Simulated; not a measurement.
# MoS2: the cell at several levels of theory

Aim: relax a MoS2 bilayer, stacking AA with PBE-D3(BJ), r2SCAN+rVV10 and PBE-D4 and see how far the functionals disagree on the cell. This is a trial cell built on a prototype, not taken from a measured structure, and it needn't be the compound's ground state.

The runs shown are made with an electronic-structure code. PAW datasets, plane waves, zero pressure. Simulation only: spin-unpolarised, and no claim that this is the phase found in nature.

### Step 1. The structure to begin with

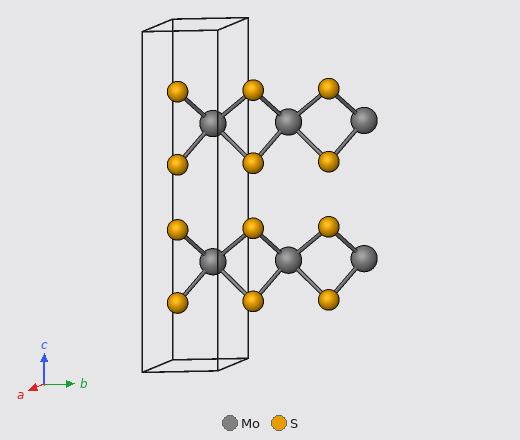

The structure, slightly off an axis: molybdenum grey, sulfur amber. 1×3×1 cells are drawn. The vacuum above and below the sheet is cut short.

As a file:

```cif
data_structure
_symmetry_space_group_name_H-M 'P 1'
_symmetry_Int_Tables_number 1
_cell_length_a 3.4682
_cell_length_b 3.4682
_cell_length_c 28.0000
_cell_angle_alpha 90.000
_cell_angle_beta 90.000
_cell_angle_gamma 120.000
_cell_volume 291.67
loop_
_atom_site_label
_atom_site_type_symbol
_atom_site_fract_x
_atom_site_fract_y
_atom_site_fract_z
_atom_site_occupancy
Mo1 Mo 0.33333 0.66667 0.38565 1
S1 S 0.66667 0.33333 0.44612 1
S2 S 0.66667 0.33333 0.32518 1
Mo2 Mo 0.33333 0.66667 0.61435 1
S3 S 0.66667 0.33333 0.67482 1
S4 S 0.66667 0.33333 0.55388 1
```
The sheet repeats along a and b alone.

### Step 2. Relaxation with PBE-D3(BJ)

Contents of input.yaml:

```yaml
crystal:
  lattice:
    - [3.46818458, 0.0, 0.0]
    - [-1.73409229, 3.0035359513, 0.0]
    - [0.0, 0.0, 28.0]
  atoms:
    - { symbol: Mo, position: [0.3333333333, 0.6666666667, 0.3856471614] }
    - { symbol: S, position: [0.6666666667, 0.3333333333, 0.4461160714] }
    - { symbol: S, position: [0.6666666667, 0.3333333333, 0.3251782514] }
    - { symbol: Mo, position: [0.3333333333, 0.6666666667, 0.6143528386] }
    - { symbol: S, position: [0.6666666667, 0.3333333333, 0.6748217486] }
    - { symbol: S, position: [0.6666666667, 0.3333333333, 0.5538839286] }
  periodic: [true, true, false]
kpoints:
  mp_grid: { grid: [12, 12, 1] }
hamiltonian:
  xc: pbe
  dispersion: d3bj
scf:
  occupations: { method: fermi_dirac, width: 0.02 }
relax:
  f_tol: 0.005
  cell: {}
output:
  write_density: true
  write_potential: true
  elf: true
  volumetric_format: npy
```

On the command line:

```console
dft run input.yaml --threads 4 --pin off --max-ram 5529MiB --backend cpu --events-out ev --progress --plain --runs-dir out
```

The program printed:

```text
Warning: crystal.periodic: the lattice vector that does not repeat stood 0.000° off the slab's normal, 28.000 Å along it as the deck builds it. The run solves the slab on a vector along the normal, 43.380 Å long, with every atom where it was (on the deck's vector they left 18.21 Å outside them, and the widest stretch free of ions among them is 3.02 Å). A fractional position that the run reports is one of the run's cell, which starts as this one, and not of the deck's: it goes into a deck with that cell's vectors. The slab on that cell runs as it stands in a deck that lists each atom with its symbol and moment, types crystal.periodic and leaves out crystal.checkpoint, crystal.saddle_side, crystal.structure_sha256, crystal.space_group, crystal.setting, crystal.reduce_to_primitive, crystal.supercell, crystal.defects and each atom's wyckoff. Where those keys changed the vectors of the plane, lay the indices of each lattice_plane and lattice_line anew on these rows. Along the normal they count this vector already. An outside_sphere can name other atoms there (type this run's as sites). In the order of the run's atom list the slab is: crystal.lattice: [[3.46818458, 0.0, 0.0], [-1.73409229, 3.0035359513, 0.0], [0.0, -0.0, 43.380035843200005]]; position: [0.33333333330000003, 0.6666666667, 0.24891912395440421]; position: [0.6666666666999999, 0.3333333333, 0.28794927796626185]; position: [0.6666666666999999, 0.3333333333, 0.2098889699425466]; position: [0.33333333330000003, 0.6666666667, 0.39653907947373135]; position: [0.6666666666999999, 0.3333333333, 0.43556923348558896]; position: [0.6666666666999999, 0.3333333333, 0.35750892546187374];
Warning: RAYON_NUM_THREADS=4 ignored (pool sized by the plan → 4); use --threads N
crystal.periodic: the lattice vector that does not repeat stood 0.000° off the slab's normal, 28.000 Å along it as the deck builds it. The run solves the slab on a vector along the normal, 43.380 Å long, with every atom where it was (on the deck's vector they left 18.21 Å outside them, and the widest stretch free of ions among them is 3.02 Å). A fractional position that the run reports is one of the run's cell, which starts as this one, and not of the deck's: it goes into a deck with that cell's vectors. The slab on that cell runs as it stands in a deck that lists each atom with its symbol and moment, types crystal.periodic and leaves out crystal.checkpoint, crystal.saddle_side, crystal.structure_sha256, crystal.space_group, crystal.setting, crystal.reduce_to_primitive, crystal.supercell, crystal.defects and each atom's wyckoff. Where those keys changed the vectors of the plane, lay the indices of each lattice_plane and lattice_line anew on these rows. Along the normal they count this vector already. An outside_sphere can name other atoms there (type this run's as sites). In the order of the run's atom list the slab is: crystal.lattice: [[3.46818458, 0.0, 0.0], [-1.73409229, 3.0035359513, 0.0], [0.0, -0.0, 43.380035843200005]]; position: [0.33333333330000003, 0.6666666667, 0.24891912395440421]; position: [0.6666666666999999, 0.3333333333, 0.28794927796626185]; position: [0.6666666666999999, 0.3333333333, 0.2098889699425466]; position: [0.33333333330000003, 0.6666666667, 0.39653907947373135]; position: [0.6666666666999999, 0.3333333333, 0.43556923348558896]; position: [0.6666666666999999, 0.3333333333, 0.35750892546187374];
Engine: dft, x86_64-unknown-linux-gnu
Pseudopotentials: kind: paw
Pseudopotential: Mo, paw, valence charge 14, recommended cutoff 420 eV (normal), Mo.paw
Pseudopotential: S, paw, valence charge 6, recommended cutoff 420 eV (normal), S.paw
Functional definition: PBE
  parameter kappa = 0.804
  parameter beta = 0.06672455060314922
  exchange = pbe_x(kappa = kappa, mu = beta*pi^2/3)
  correlation = pbe_c(beta = beta)
Crystal: 6 atoms, lattice volume = 451.882 Å³
Basis set: ecut = 420 eV, 8803 PW (Γ), exchange–correlation on 48×48×600 points (8 copies of the dense FFT grid, shifted against one another)
Bands: 32, of which v1, the nominal top of the filled ones, is band 26 counted from 1 (25 counted from 0)
Symmetry: 12 space group operations
Space group: P-6m2 (ITA 187), of the structure as read, at distance tolerance 7.7e-5 Å
k-points: 19 of 144 (time reversal used)
Non-local potential: Mo, projectors of the file, l = 0: 3, l = 1: 2, l = 2: 2, l = 3: 1
Non-local potential: S, projectors of the file, l = 0: 2, l = 1: 2, l = 2: 2
PAW form: soft (Blöchl's): semilocal exchange-correlation on the pseudo side does not see the compensation charge
PAW one-centre angular grid: Mo, 590 points (default); XC on 64 Gauss nodes
PAW one-centre angular grid: S, 110 points (default); XC on 64 Gauss nodes
Initial density: superposition of atomic densities (neutral atoms: chi_scale 0, normalization atom), corrected by the library's trained network
Initial wavefunctions: pseudopotential atomic-orbital guess
Functional: x = pbe(κ = 0.804, μ = 0.2195149727645171), c = pbe(β = 0.06672455060314922)
SCF iter   1: F=—  HF=-13524.759223 eV  |F-HF|=—  |Δ(HF+E_count)|=         —  Δρ=2.56e-3  dr2=2.81e-2  ethr=1.77e-3  ⟨swp⟩=13.9  Hψ=4266  notcnv=0
preconditioner: auto → Resta (q_TF=auto, 1.903 Å⁻¹)  ε∞=3.7  [insulator: Δε(μ)=0.604 eV  Ē_g=6.334 eV  σ=0.020 eV  W_gap=1.00  n_scr=26 (ndim 8)  ℏωp=10.5 eV  f_vac=0.691  D(μ)=0.00/eV (n_scr^D=0)  ε∞_Penn≈3.7  vacuum switching on, ρ_ref=2.9e-3 e/Å³]
SCF iter   2: F=—  HF=-13524.769708 eV  |F-HF|=—  |Δ(HF+E_count)|=   1.05e-2  Δρ=1.73e-3  dr2=2.51e-2  ethr=5.41e-5  ⟨swp⟩=3.8  Hψ=1587  notcnv=0  defer=24
SCF iter   3: F=—  HF=-13524.769772 eV  |F-HF|=—  |Δ(HF+E_count)|=   6.41e-5  Δρ=1.10e-3  dr2=5.52e-3  ethr=4.83e-5  ⟨swp⟩=2.5  Hψ=941  notcnv=0  defer=24
SCF iter   4: F=—  HF=-13524.771505 eV  |F-HF|=—  |Δ(HF+E_count)|=   1.73e-3  Δρ=4.38e-4  dr2=1.65e-3  ethr=1.06e-5  ⟨swp⟩=3.2  Hψ=1081  notcnv=0  defer=24
SCF iter   5: F=—  HF=-13524.771785 eV  |F-HF|=—  |Δ(HF+E_count)|=   2.81e-4  Δρ=1.34e-4  dr2=4.46e-5  ethr=3.16e-6  ⟨swp⟩=2.8  Hψ=1077  notcnv=0  defer=24
SCF iter   6: F=—  HF=-13524.771672 eV  |F-HF|=—  |Δ(HF+E_count)|=   1.13e-4  Δρ=2.92e-5  dr2=5.32e-6  ethr=8.58e-8  ⟨swp⟩=3.5  Hψ=1401  notcnv=0  defer=24
SCF iter   7: F=—  HF=-13524.771674 eV  |F-HF|=—  |Δ(HF+E_count)|=   1.71e-6  Δρ=8.48e-6  dr2=4.92e-7  ethr=1.02e-8  ⟨swp⟩=2.6  Hψ=1060  notcnv=0  defer=24
SCF iter   8: F=-13524.771675 eV  HF=-13524.771675 eV  |F-HF|=7.31e-9  |Δ(HF+E_count)|=   5.60e-7  Δρ=2.41e-6  dr2=4.38e-8  ethr=1.92e-10  ⟨swp⟩=15.0  Hψ=6137  notcnv=0
SCF 1 converged in 8 iterations: F = -13524.771675 eV  dr2 = 4.38e-8
relax step   1: F+E_penalty+E_count = -13524.77167466 eV  Δ(F+E_penalty+E_count) = +0.000e0 eV  max|allowed force component| = 3.133e0 eV/Å  Δτ_max = 0.0000 Å  P = -29.004 N/m  Ω = 451.882 Å³  fix = [c, alpha, beta]  reactions: c +0.000 N/m  (8 SCF iters, dr2 threshold 1.00e-7 eV, accepted)
[... from here on, the SCF cycles and remarks between the steps are left out ...]
relax step   2: F+E_penalty+E_count = -13526.80395317 eV  Δ(F+E_penalty+E_count) = -2.032e0 eV  max|allowed force component| = 2.344e-1 eV/Å  Δτ_max = 0.1951 Å  P = -19.724 N/m  Ω = 431.443 Å³  energy of the carried Pulay correction = +4.110e-4 eV  fix = [c, alpha, beta]  reactions: c +0.000 N/m  (9 SCF iters, dr2 threshold 6.00e-7 eV, accepted)
relax step   3: F+E_penalty+E_count = -13527.59087827 eV  Δ(F+E_penalty+E_count) = -7.869e-1 eV  max|allowed force component| = 5.547e-1 eV/Å  Δτ_max = 0.0113 Å  P = -4.626 N/m  Ω = 389.356 Å³  energy of the carried Pulay correction = +1.321e-3 eV  fix = [c, alpha, beta]  reactions: c +0.000 N/m  (9 SCF iters, dr2 threshold 6.00e-7 eV, accepted)
relax step   4: F+E_penalty+E_count = -13527.70431073 eV  Δ(F+E_penalty+E_count) = -1.134e-1 eV  max|allowed force component| = 1.806e-1 eV/Å  Δτ_max = 0.1929 Å  P = +0.726 N/m  Ω = 370.190 Å³  energy of the carried Pulay correction = +1.766e-3 eV  fix = [c, alpha, beta]  reactions: c +0.000 N/m  (9 SCF iters, dr2 threshold 6.00e-7 eV, accepted)
relax step   5: F+E_penalty+E_count = -13527.70981198 eV  Δ(F+E_penalty+E_count) = -5.501e-3 eV  max|allowed force component| = 1.493e-2 eV/Å  Δτ_max = 0.0314 Å  P = -0.181 N/m  Ω = 373.580 Å³  energy of the carried Pulay correction = +1.685e-3 eV  fix = [c, alpha, beta]  reactions: c +0.000 N/m  (7 SCF iters, dr2 threshold 6.00e-7 eV, accepted)
relax step   6: F+E_penalty+E_count = -13527.71010380 eV  Δ(F+E_penalty+E_count) = -2.918e-4 eV  max|allowed force component| = 2.238e-2 eV/Å  Δτ_max = 0.0371 Å  P = +0.097 N/m  Ω = 373.162 Å³  energy of the carried Pulay correction = +1.695e-3 eV  fix = [c, alpha, beta]  reactions: c +0.000 N/m  (9 SCF iters, dr2 threshold 2.09e-8 eV, accepted)
relax step   7: F+E_penalty+E_count = -13527.71026524 eV  Δ(F+E_penalty+E_count) = -1.614e-4 eV  max|allowed force component| = 1.588e-3 eV/Å  Δτ_max = 0.0111 Å  P = +0.006 N/m  Ω = 373.206 Å³  energy of the carried Pulay correction = +1.694e-3 eV  fix = [c, alpha, beta]  reactions: c +0.000 N/m  (9 SCF iters, dr2 threshold 3.13e-8 eV, accepted)
relax step   8: F+E_penalty+E_count = -13527.70830417 eV  Δ(F+E_penalty+E_count) = +1.961e-3 eV  max|allowed force component| = 1.905e-3 eV/Å  Δτ_max = 0.0000 Å  P = +0.007 N/m  Ω = 373.206 Å³  fix = [c, alpha, beta]  reactions: c +0.000 N/m  stress off target by 7.50e-3 N/m on what of the cell is left free  SCF on the basis re-selected at this cell (its energy is not comparable with the rows above)  (9 SCF iters)
basis re-selected at this cell: Δ(F+E_penalty+E_count) = +1.961e-3 eV, ΔP = +0.002 N/m vs the last step (what re-selecting the basis moved, of the pressure what is left beyond the Pulay correction that the steps carried, after the strain that the cell walked since its last selection, with what the two solves' SCF thresholds leave and, on support functions, any second-order correction that the steps lacked; it is no measure of the basis error at this ecutwfc). This SCF's stress stands 7.50e-3 N/m from its target on what of the cell is left free (relax.cell.stress_2d_tol is 5.00e-2 N/m) and its largest allowed force component is 1.90e-3 eV/Å (relax.f_tol is 5.00e-3 eV/Å): within both
SCF converged after 9 iterations
Free energy (F): -13527.708304 eV
Harris-Foulkes:  -13527.708304 eV  (|F-HF|=2.15e-10)
Internal energy: -13527.708304 eV  (E = F + TS)
E sigma→0 (E₀):  -13527.708304 eV
Fermi energy:    -4.935319 eV
--- Per-component energies (eV) ---
  E_band       = -1151.979969
  E_kinetic    = 1313.131519
  E_local      = -197003.756941  (includes V_loc(G=0)·N_el)
  E_nonlocal   = 398.379782
  E_hartree    = 97628.740274
  E_xc         = -757.368584
  E_vxc        = -810.446173  (∫ρ·V_xc dr)
  E_paw        = -8803.133008  (= ΣΔE_a)
  E_vpaw       = -306.768789  (= ΣTr[D̂ρ^β])
  E_aug_tail   = 0.000078  (compensation charges beyond the density's cutoff)
  E_ewald      = 93698.437900
  E_disp       = -2.139324  (pairwise vdW)
  E_smearing   = -0.000000  (= −TS)
  E_closure    = -0.000000  (closes the sum)
  Σ components = -13527.708304   (vs F -13527.708304, Δ=0.00e0)
--- Forces (eV/Å), atoms counted from 1 ---
  atom   1  Mo     0.00000000     0.00000000    -0.00090760
  atom   2  S      0.00000000    -0.00000000     0.00033908
  atom   3  S     -0.00000000    -0.00000000    -0.00190453
  atom   4  Mo     0.00000000    -0.00000000     0.00090760
  atom   5  S     -0.00000000    -0.00000000     0.00190453
  atom   6  S      0.00000000    -0.00000000    -0.00033908
  max |Σ_I F_I| component: 1.39e-16 eV/Å
--- 2D stress c σ (N/m, compression-positive) ---
        0.007498       0.000000       0.000000
        0.000000       0.007498       0.000000
        0.000000       0.000000       0.000000
  P = ½ c Tr σ = 0.0075 N/m
--- Band table (eV; the first three rows and the last of 19) ---
  k-point 0: bands = ["-66.7523", "-66.7523", "-40.9124", "-40.9124", "-40.6674", "-40.6674", "-40.6674", "-40.6674", "-20.1341", "-20.0781", "-18.8414", "-18.7475", "-11.7725", "-11.4854", "-8.4994", "-8.4994", "-8.4948", "-8.4948", "-8.1570", "-7.4336", "-7.3751", "-7.3751", "-7.3661", "-7.3661", "-6.1778", "-5.6869", "-3.0980", "-3.0980", "-3.0633", "-3.0633", "-2.8643", "-2.8643"]
[... 3 lines left out ...]
--- Relaxed structure (7 steps of the walk, 7 accepted, 1 SCFs on fresh bases) ---
  F+E_penalty+E_count = -13527.70830417 eV   max|allowed force component| = 1.905e-3 eV/Å   (the final SCF, on the basis selected at the relaxed cell)
  cell:  # Å, volume = 373.2057 Å³
    - [3.1518377447211123, -2.3211494619237107e-34, 0.0]
    - [-1.5759188723605562, 2.729571555535136, 0.0]
    - [0.0, 0.0, 43.380035843200005]
  atoms:
    - { symbol: Mo, position: [0.3333333333333333, 0.6666666666666666, 0.24602579540735386] }
    - { symbol: S, position: [0.6666666666666666, 0.33333333333333337, 0.28213030375884607] }
    - { symbol: S, position: [0.6666666666666666, 0.33333333333333337, 0.20988149642573586] }
    - { symbol: Mo, position: [0.3333333333333333, 0.6666666666666666, 0.39943240802078167] }
    - { symbol: S, position: [0.6666666666666666, 0.33333333333333337, 0.4355767070023998] }
    - { symbol: S, position: [0.6666666666666666, 0.33333333333333337, 0.3633278996692895] }
```

It took 19 s on 4 threads of AMD EPYC 9R45 (Zen 5), shared host; peak memory 0.88 GiB.

The path of the relaxation:

```
step  energy change (meV/atom)  largest force (eV/Å)  area (Å²/atom)
   1                       0.0                3.1326           1.736
   2                    -338.7                0.2344           1.658
   3                    -469.9                0.5547           1.496
   4                    -488.8                0.1806           1.422
   5                    -489.7                0.0149           1.435
   6                    -489.7                0.0224           1.434
   7                    -489.8                0.0016           1.434
   8                    -489.4                0.0019           1.434
```

The table lists every geometry solved, with passes on a fresh basis, whose energies don't compare exactly with the rows above.

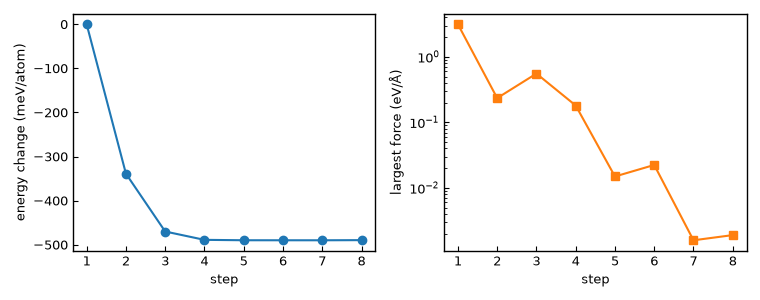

How energy and largest force fell into place.

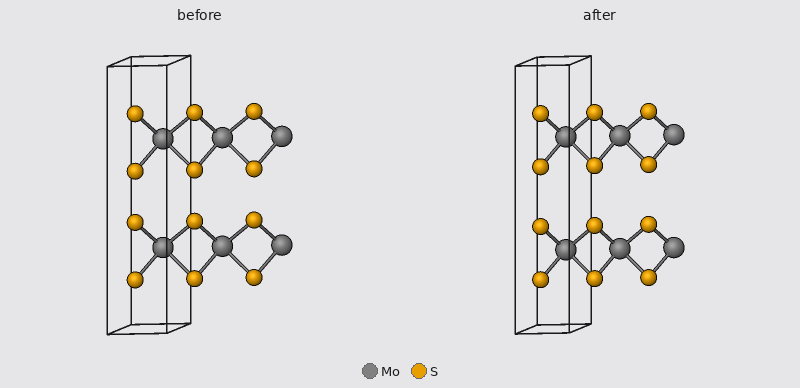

Start and end of the relaxation side by side.

|  | before | after | change |
| --- | --- | --- | --- |
| a (Å) | 3.468 | 3.152 | -9.12 % |
| area (Å²/atom) | 1.736 | 1.434 | -17.41 % |
| shortest distance (Å) | 2.622 | 2.401 | -8.44 % |
| thickness (Å) | 9.790 | 9.791 | +0.001 Å |

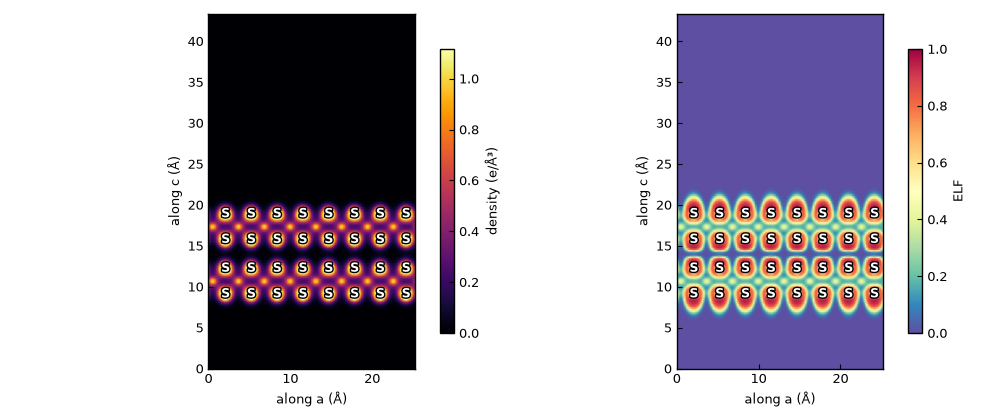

Density (left) and ELF (right) in a lattice plane of the grid's cell (edges 3.15 and 43.38 Å, at 0.333 of the third edge), which holds S. Only atoms in the plane are labelled; the density scale stops at 1.12 e/Å³. Both are smooth fields of the valence electrons: close to the nuclei they are not physical.

The highest ELF values outside the cores: 0.96 beside S, off the lines to its neighbours, 0.9 Å from S; 0.86 on the S–Mo line, 0.8 Å from S; 0.46 between the atoms, 1.8 Å from Mo.

(Part 1 of 3 ends here.)
